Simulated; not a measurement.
**Zr4S8F: geometry relaxation (part 1 of 4)**

- system: Zr4S8F (slab, 13 atoms in the cell)
- method: DFT PBE+D3(BJ), scalar-relativistic, plane waves, PAW, PAW set soft_1, spin-polarised

The input holds or restrains some coordinates. Forces given for the steps count only the free coordinates. Figures and captions count atoms from 1; the log counts them from 0 in places.

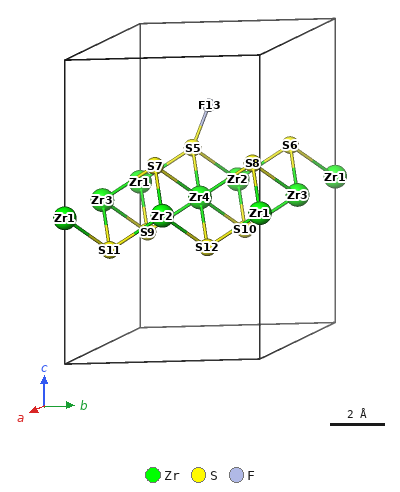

Figure 1. The structure as given in the input (ball-and-stick view of the cell of the calculation, with the vacuum cut short, seen slightly off an axis; atoms are numbered from 1 in the order of the input). An atom can appear more than once, as a periodic image. Near neighbours in the periodic cell (some may lie outside the picture): Zr has 6 S at 2.56 Å; S has 1 F at 1.70 Å and 3 Zr at 2.56 Å; S has 3 Zr at 2.56 Å; F has 1 S at 1.70 Å.

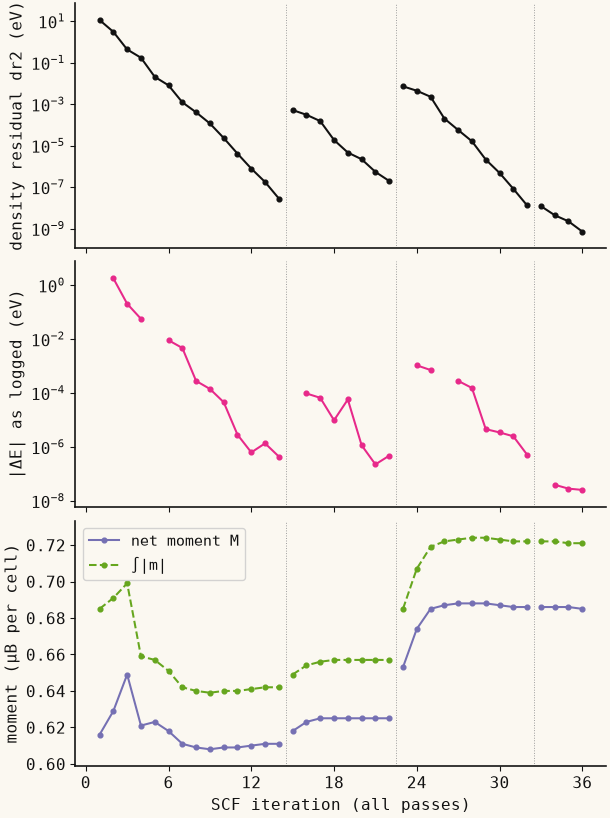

Figure 2. Convergence of the self-consistent field: density residual dr2, size of the energy change and magnetic moment against the SCF iteration. The dotted lines part the SCF passes of the relaxation: geometry steps, rejected trials and re-solves on a re-selected basis. The passes take 14, 8, 10 and 4 iterations. The net moment stays at 0.7 μB per cell.

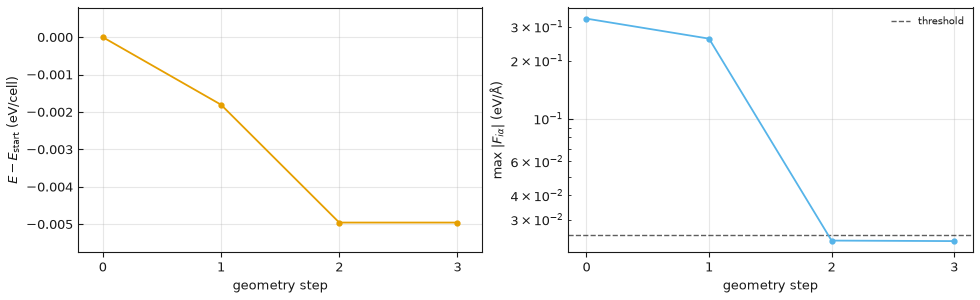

Figure 3. Progress of the restrained relaxation, step by step (the first geometry is step 0 here and step 1 in the log).

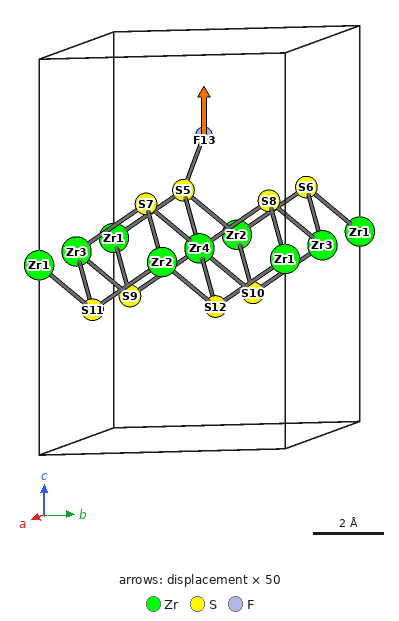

Figure 4. The starting structure with the displacements as orange arrows, magnified 50 times (ball-and-stick view of the cell of the calculation, with the vacuum cut short, seen slightly off an axis). The atom that moves furthest is F13 (0.029 Å). S and Zr stay in place. The lattice vectors keep their values. Among the contacts that change: S5–F13 1.700 → 1.727 Å. Over 3 geometry steps the energy falls by 5.0 meV per cell of the calculation. Largest force component: 0.33 eV/Å at the start, 0.023 eV/Å at the end. (Atoms are counted from 1 in the order of the input.)

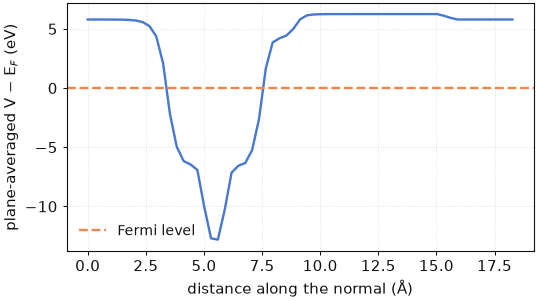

Figure 5. Plane average of the electrostatic potential energy of an electron across the cell, from the Fermi level. The vacuum level lies 6.26 eV above the Fermi level on the upper side and 5.80 eV on the lower.

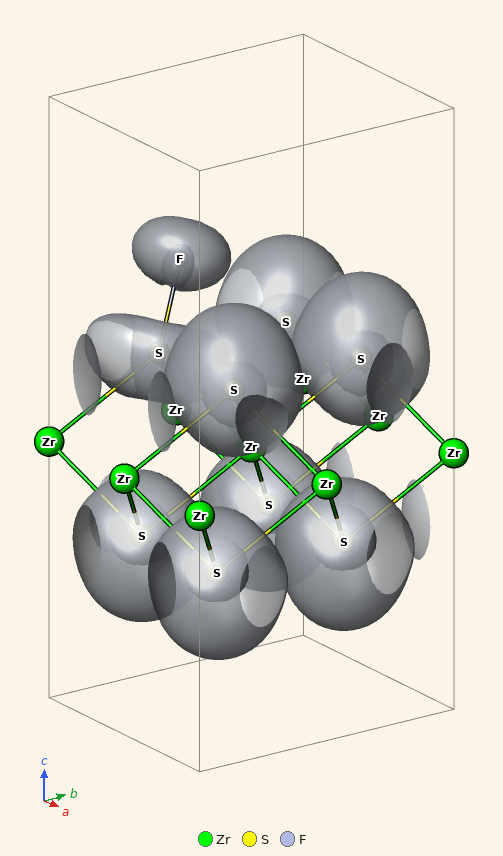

Figure 6. Isosurface of the ELF at 0.7 (grey), seen slightly off an axis. Only the valence region is drawn (cores and ρ < 0.01 e/Å³ removed). Sticks mark near contacts. Profiles from the grid: S–F (1.73 Å): the ELF peaks at about 0.70 between the atoms. Zr–S (2.56 Å): the ELF is about 0.30 at the midpoint; no shared pair; the contact is polar. In a PAW calculation such maps are meaningful between the atoms, not at the nuclei.

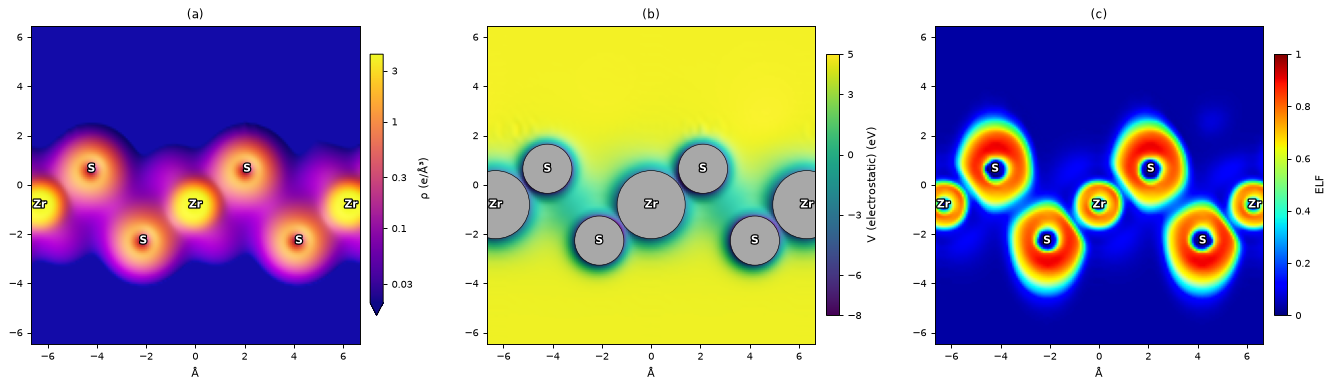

Figure 7. (a) valence charge density (pseudo); (b) electrostatic potential energy of an electron; (c) electron localisation function on the (110) plane of the calculation cell, a cut from vacuum to vacuum. Grey discs, where drawn, cover atomic cores. Zr–S (2.56 Å): ρ is about 0.44 e/Å³ halfway; the ELF is about 0.40 at the midpoint (no shared pair; the contact is polar). The density dies away to nearly zero in the vacuum. The strong features right at Zr lie inside the PAW spheres (semicore, d or f shells) and say nothing about bonding.

These pictures come from the run below.

## The input
```yaml
crystal:
  lattice:
    - [7.2984877932, 0.0, 0.0]
    - [-3.6492438966, 6.3206758381, 0.0]
    - [0.0, 0.0, 18.4173087312]
  atoms:
    - { symbol: Zr, position: [0.0, 0.0, 0.2963871891] }
    - { symbol: Zr, position: [0.0, 0.5, 0.2963871891] }
    - { symbol: Zr, position: [0.5, 0.0, 0.2963871891] }
    - { symbol: Zr, position: [0.5, 0.5, 0.2963871891] }
    - { symbol: S, position: [0.1666666667, 0.3333333333, 0.3755873799] }
    - { symbol: S, position: [0.1666666667, 0.8333333333, 0.3755873799] }
    - { symbol: S, position: [0.6666666667, 0.3333333333, 0.3755873799] }
    - { symbol: S, position: [0.6666666667, 0.8333333333, 0.3755873799] }
    - { symbol: S, position: [0.3333333333, 0.1666666667, 0.2171869983] }
    - { symbol: S, position: [0.3333333333, 0.6666666667, 0.2171869983] }
    - { symbol: S, position: [0.8333333333, 0.1666666667, 0.2171869983] }
    - { symbol: S, position: [0.8333333333, 0.6666666667, 0.2171869983] }
    - { symbol: F, position: [0.1666666667, 0.4166666667, 0.4617670256], spin: 1.0 }
basis:
  ecutwfc: 420
kpoints:
  mp_grid: { grid: [6, 6, 1] }
hamiltonian:
  xc: pbe
  pseudopotentials: { kind: paw, paw: { folder: soft_1 } }
  dispersion: d3bj
scf:
  occupations: { method: gaussian, width: 0.05 }
output:
  forces: true
  eigenvalues: true
  populations: true
  write_density: true
  write_potential: true
  elf: true
  volumetric_format: npy
magnetization:
  spin_polarized: true
relax:
  adjacent_minimum: "off"
  f_tol: 0.025
  max_steps: 16
  constraints:
    - { sites: [0, 1, 2, 3, 4, 5, 6, 7, 8, 9, 10, 11] }
    - { sites: [12], fix: xy }
efield:
  axis: 3
  dipole_correction: true
  ramp_width: 0.04
```

Run as:
```bash
dft run input.yaml --threads 4 --pin off --max-ram 12288MiB --backend cpu --events-out ev --progress --plain --runs-dir out
```

## What the program printed
```
Engine: dft, x86_64-unknown-linux-gnu
Pseudopotentials: kind: paw
Pseudopotential: Zr, paw, valence charge 12, recommended cutoff 420 eV (normal), [file]
Pseudopotential: S, paw, valence charge 6, recommended cutoff 420 eV (normal), [file]
Pseudopotential: F, paw, valence charge 7, recommended cutoff 420 eV (normal), [file]
Functional definition: PBE
  parameter kappa = 0.804
  parameter beta = 0.06672455060314922
  exchange = pbe_x(kappa = kappa, mu = beta*pi^2/3)
  correlation = pbe_c(beta = beta)
Crystal: 13 atoms, lattice volume = 849.616 Å³
Basis set: ecut = 420 eV, 16657 PW (Γ), exchange–correlation on 100×100×250 points (8 copies of the dense FFT grid, shifted against one another)
Bands: 65, of which v1, the nominal top of the filled ones, is band 52 counted from 1 (51 counted from 0)
Symmetry: 1 space group operations
k-points: 20 of 36 (time reversal used)
Non-local potential: Zr, projectors of the file, l = 0: 3, l = 1: 2, l = 2: 2, l = 3: 1
Non-local potential: S, projectors of the file, l = 0: 2, l = 1: 2, l = 2: 1
Non-local potential: F, projectors of the file, l = 0: 2, l = 1: 2, l = 2: 1
PAW form: soft (Blöchl's): semilocal exchange-correlation on the pseudo side does not see the compensation charge
PAW one-centre angular grid: Zr, 590 points (default); XC on 64 Gauss nodes
PAW one-centre angular grid: S, 110 points (default); XC on 64 Gauss nodes
PAW one-centre angular grid: F, 110 points (default); XC on 64 Gauss nodes
Initial density: superposition of atomic densities (neutral atoms: chi_scale 0, normalization atom)
Starting moments: Σ|m| = 1 μB on 1 of 13 sites
Initial wavefunctions: pseudopotential atomic-orbital guess
Functional: x = pbe(κ = 0.804, μ = 0.2195149727645171), c = pbe(β = 0.06672455060314922)
```

Time and hardware: the PBE+D3(BJ) relaxation behind this (13 atoms in its input) took 4.4 min (wall time) on 4 threads of Intel Xeon Platinum 8375C (Ice Lake), with a peak memory of 2.7 GiB. The host was shared, so the time is rough. The program was a development build.
